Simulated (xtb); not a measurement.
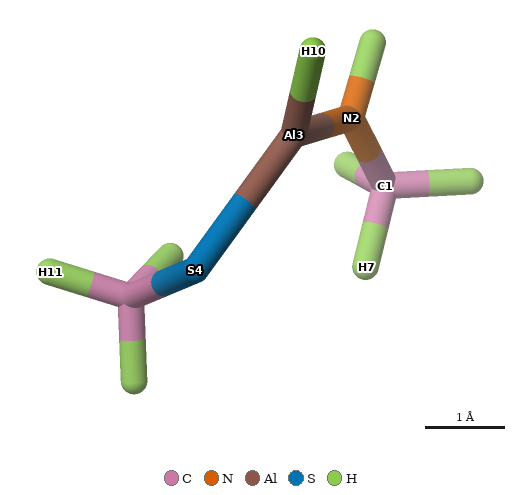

The starting structure (stick view, seen at a tilt; atoms are numbered from 1 in the order of the input). Sticks mark near contacts. Bond lengths as drawn: Al–H 1.53 Å, Al–N 1.79 Å, Al–S 2.20 Å, C–H 1.09 to 1.10 Å, C–N 1.46 Å, C–S 1.84 Å and H–N 1.02 Å.

# Geometry relaxation of C2H8AlNS (part 1 of 3)

The run: geometry relaxation of C2H8AlNS. Method and program: GFN2-xTB (xtb 6.7.1 later snapshot).

The geometry comes from this level: GFN2-xTB.

Input (geom.xyz)
```
13
start
C     -1.04068     1.39222     0.78322
N      0.18139     0.73409     1.24100
Al     1.61198    -0.01230     0.47640
S      1.60186    -0.91081    -1.53345
C     -0.11846    -1.57247    -1.59338
H     -1.93393     0.90632     1.19147
H     -1.08614     1.34365    -0.30483
H     -1.05867     2.44646     1.07679
H      0.25236     0.81916     2.25121
H      2.91834    -0.04029     1.26494
H     -0.07176    -2.65289    -1.49921
H     -0.53400    -1.30493    -2.55969
H     -0.72229    -1.14821    -0.79446
```

Run as:
```bash
xtb geom.xyz --opt vtight --gfn 2 -c 0 > out.txt
```

What the program printed
```
* xtb version 6.7.1
   ID    Z sym.   atoms
    1    6 C      1, 5
    2    7 N      2
    3   13 Al     3
    4   16 S      4
    5    1 H      6-13

           -------------------------------------------------
          |                Calculation Setup                |
           -------------------------------------------------

          program call               : xtb geom.xyz --opt vtight --gfn 2 -c 0
          coordinate file            : geom.xyz
          omp threads                :                     1

           -------------------------------------------------
          |                 G F N 2 - x T B                 |
           -------------------------------------------------

      * Hamiltonian:
        H0-scaling (s, p, d)           1.850000    2.230000    2.230000
        zeta-weighting                 0.500000
      * Dispersion:
        s8                             2.700000
        a1                             0.520000
        a2                             5.000000
        s9                             5.000000
      * Repulsion:
        kExp                           1.500000    1.000000
        rExp                           1.000000
      * Coulomb:
        alpha                          2.000000
        third order                    shell-resolved
        anisotropic                    true
        a3                             3.000000
        a5                             4.000000
        cn-shift                       1.200000
        cn-exp                         4.000000
        max-rad                        5.000000

          ...................................................
          :                      SETUP                      :
          :.................................................:
          :  # basis functions                  40          :
          :  # atomic orbitals                  38          :
          :  # shells                           20          :
          :  # electrons                        30          :
          :  max. iterations                   250          :
          :  Hamiltonian                  GFN2-xTB          :
          :  restarted?                      false          :
          :  GBSA solvation                  false          :
          :  PC potential                    false          :
          :  electronic temp.          300.0000000     K    :
          :  accuracy                    1.0000000          :
          :  -> integral cutoff          0.2500000E+02      :
          :  -> integral neglect         0.1000000E-07      :
          :  -> SCF convergence          0.1000000E-05 Eh   :
          :  -> wf. convergence          0.1000000E-03 e    :
          :  Broyden damping             0.4000000          :
          :  net charge                          0          :
          :  unpaired electrons                  0          :
          ...................................................

 iter      E             dE          RMSdq      gap      omega  full diag
   1    -15.6860737 -0.156861E+02  0.126E+01    3.44       0.0  T
   2    -15.7719638 -0.858901E-01  0.659E+00    3.92       1.0  T
   3    -15.7879477 -0.159839E-01  0.455E+00    3.56       1.0  T
   4    -15.7968935 -0.894577E-02  0.112E+00    3.75       1.0  T
   5    -15.7980870 -0.119355E-02  0.723E-01    3.84       1.0  T
   6    -15.7982796 -0.192573E-03  0.274E-01    3.76       1.0  T
   7    -15.7984465 -0.166900E-03  0.106E-01    3.80       1.0  T
   8    -15.7984483 -0.177509E-05  0.520E-02    3.80       1.0  T
   9    -15.7984492 -0.904916E-06  0.224E-02    3.81       1.2  T
  10    -15.7984497 -0.512016E-06  0.607E-03    3.80       4.6  T
  11    -15.7984497 -0.641641E-07  0.253E-03    3.80      11.0  T
  12    -15.7984497 -0.110853E-07  0.483E-04    3.80      57.4  T
  13    -15.7984497  0.193058E-09  0.377E-04    3.80      73.5  T

   *** convergence criteria satisfied after 13 iterations ***

         #    Occupation            Energy/Eh            Energy/eV
      -------------------------------------------------------------
         1        2.0000           -0.6965875             -18.9551
       ...           ...                  ...                  ...
         9        2.0000           -0.4929361             -13.4135
        10        2.0000           -0.4701775             -12.7942
        11        2.0000           -0.4630724             -12.6008
        12        2.0000           -0.4196679             -11.4197
        13        2.0000           -0.3859293             -10.5017
        14        2.0000           -0.3740499             -10.1784
        15        2.0000           -0.3690878             -10.0434 (HOMO)
        16                         -0.2293087              -6.2398 (LUMO)
        17                         -0.2084185              -5.6714
        18                         -0.1730164              -4.7080
        19                         -0.1235473              -3.3619
        20                         -0.0960760              -2.6144
       ...                                ...                  ...
        38                          1.1956999              32.5367
      -------------------------------------------------------------
                  HL-Gap            0.1397791 Eh            3.8036 eV
             Fermi-level           -0.2991982 Eh           -8.1416 eV

 SCC (total)                   0 d,  0 h,  0 min,  0.006 sec
 SCC setup                      ...        0 min,  0.000 sec (  1.112%)
 Dispersion                     ...        0 min,  0.000 sec (  0.666%)
 classical contributions        ...        0 min,  0.000 sec (  0.128%)
 integral evaluation            ...        0 min,  0.001 sec ( 12.744%)
 iterations                     ...        0 min,  0.004 sec ( 59.893%)
 molecular gradient             ...        0 min,  0.002 sec ( 24.324%)
 printout                       ...        0 min,  0.000 sec (  0.968%)

         :::::::::::::::::::::::::::::::::::::::::::::::::::::
         ::                     SUMMARY                     ::
         :::::::::::::::::::::::::::::::::::::::::::::::::::::
         :: total energy             -15.630033888781 Eh    ::
         :: gradient norm              0.000894746005 Eh/a0 ::
         :: HOMO-LUMO gap              3.803583577039 eV    ::
         ::.................................................::
         :: SCC energy               -15.798427195871 Eh    ::
         :: -> isotropic ES            0.042795950903 Eh    ::
         :: -> anisotropic ES          0.005205336061 Eh    ::
         :: -> anisotropic XC          0.008222771157 Eh    ::
         :: -> dispersion             -0.007646950767 Eh    ::
         :: repulsion energy           0.168393307089 Eh    ::
         :: add. restraining           0.000000000000 Eh    ::
         :: total charge               0.000000000000 e     ::
         :::::::::::::::::::::::::::::::::::::::::::::::::::::

      -----------------------------------------------------------
     |                   =====================                   |
     |                        A N C O P T                        |
     |                   =====================                   |
     |               Approximate Normal Coordinate               |
     |                Rational Function Optimizer                |
      -----------------------------------------------------------

          ...................................................
          :                      SETUP                      :
          :.................................................:
          :   optimization level         verytight          :
          :   max. optcycles                   260          :
          :   ANC micro-cycles                  20          :
          :   degrees of freedom                33          :
          :.................................................:
          :   RF solver                   davidson          :
          :   write xtbopt.log                true          :
          :   linear?                        false          :
          :   energy convergence         0.1000000E-06 Eh   :
          :   grad. convergence          0.2000000E-03 Eh/α :
          :   maximum RF displ.          1.0000000          :
          :   Hlow (freq-cutoff)         0.1000000E-01      :
          :   Hmax (freq-cutoff)         5.0000000          :
          :   S6 in model hess.         20.0000000          :
          ...................................................

generating ANC from exact Hessian ...
Using Lindh-Hessian (1995)
 Shifting diagonal of input Hessian by    9.0809961429012369E-003
 Lowest  eigenvalues of input Hessian
    0.000000    0.000000    0.000000    0.000000    0.000000    0.000000
    0.010000    0.010270    0.010706    0.011200    0.012308    0.013223
    0.020526    0.026574    0.040448    0.042837    0.051845    0.065129
 Highest eigenvalues
    1.100935    1.105380    1.108327    1.113481    1.311795    1.484453

........................................................................
.............................. CYCLE    1 ..............................
........................................................................

 iter      E             dE          RMSdq      gap      omega  full diag
   1    -15.7984497 -0.157984E+02  0.125E-04    3.80       0.0  T
   2    -15.7984497 -0.288711E-10  0.790E-05    3.80     351.3  T
   3    -15.7984497 -0.912159E-11  0.372E-05    3.80     745.0  T
     SCC iter.                  ...        0 min,  0.001 sec
     gradient                   ...        0 min,  0.001 sec
 * total energy  :   -15.6300339 Eh     change       -0.4232028E-09 Eh
   gradient norm :     0.0008949 Eh/α   predicted     0.0000000E+00 (-100.00%)
   displ. norm   :     0.0087530 α      lambda       -0.1869113E-05
   maximum displ.:     0.0047335 α      in ANC's #5, #1, #10, ...

........................................................................
.............................. CYCLE    2 ..............................
........................................................................

 iter      E             dE          RMSdq      gap      omega  full diag
   1    -15.7987330 -0.157987E+02  0.154E-02    3.81       0.0  T
   2    -15.7987331 -0.114063E-06  0.937E-03    3.81       3.0  T
   3    -15.7987331 -0.370001E-08  0.472E-03    3.81       5.9  T
   4    -15.7987331 -0.629168E-08  0.221E-03    3.81      12.6  T
   5    -15.7987331 -0.169769E-08  0.629E-04    3.81      44.1  T
   6    -15.7987331 -0.648228E-10  0.220E-04    3.81     126.1  T
     SCC iter.                  ...        0 min,  0.002 sec
     gradient                   ...        0 min,  0.001 sec
 * total energy  :   -15.6300352 Eh     change       -0.1319765E-05 Eh
   gradient norm :     0.0003680 Eh/α   predicted    -0.9334972E-06 ( -29.27%)
   displ. norm   :     0.0098823 α      lambda       -0.7211495E-06
   maximum displ.:     0.0065870 α      in ANC's #1, #3, #8, ...

........................................................................
.............................. CYCLE    3 ..............................
........................................................................

 iter      E             dE          RMSdq      gap      omega  full diag
   1    -15.7987182 -0.157987E+02  0.368E-02    3.80       0.0  T
   2    -15.7987186 -0.370103E-06  0.247E-02    3.80       1.1  T
   3    -15.7987186 -0.574877E-08  0.957E-03    3.80       2.9  T
   4    -15.7987186  0.124400E-08  0.203E-03    3.80      13.7  T
   5    -15.7987186 -0.591087E-08  0.662E-04    3.80      41.9  T
   6    -15.7987186 -0.139451E-09  0.125E-04    3.80     222.4  T
     SCC iter.                  ...        0 min,  0.002 sec
     gradient                   ...        0 min,  0.001 sec
 * total energy  :   -15.6300355 Eh     change       -0.3115770E-06 Eh
   gradient norm :     0.0003459 Eh/α   predicted    -0.3589967E-06 (  15.22%)
   displ. norm   :     0.0084656 α      lambda       -0.5555082E-06
   maximum displ.:     0.0051003 α      in ANC's #1, #6, #5, ...

........................................................................
.............................. CYCLE    4 ..............................
........................................................................

 iter      E             dE          RMSdq      gap      omega  full diag
   1    -15.7986435 -0.157986E+02  0.156E-02    3.80       0.0  T
   2    -15.7986437 -0.206777E-06  0.808E-03    3.80       3.4  T
   3    -15.7986437 -0.264112E-08  0.465E-03    3.80       6.0  T
   4    -15.7986437  0.729155E-09  0.941E-04    3.80      29.5  T
   5    -15.7986437 -0.113827E-08  0.565E-04    3.80      49.1  T
     SCC iter.                  ...        0 min,  0.001 sec
     gradient                   ...        0 min,  0.001 sec
 * total energy  :   -15.6300359 Eh     change       -0.3976363E-06 Eh
   gradient norm :     0.0002971 Eh/α   predicted    -0.2773014E-06 ( -30.26%)
   displ. norm   :     0.0087558 α      lambda       -0.4332502E-06
   maximum displ.:     0.0064095 α      in ANC's #1, #3, #5, ...

........................................................................
.............................. CYCLE    5 ..............................
........................................................................
```

Cost: the xtb run behind this (13 atoms in its input) took 0.07 s of wall time on one thread of Arm Neoverse V2. The host was shared, so the time is rough.
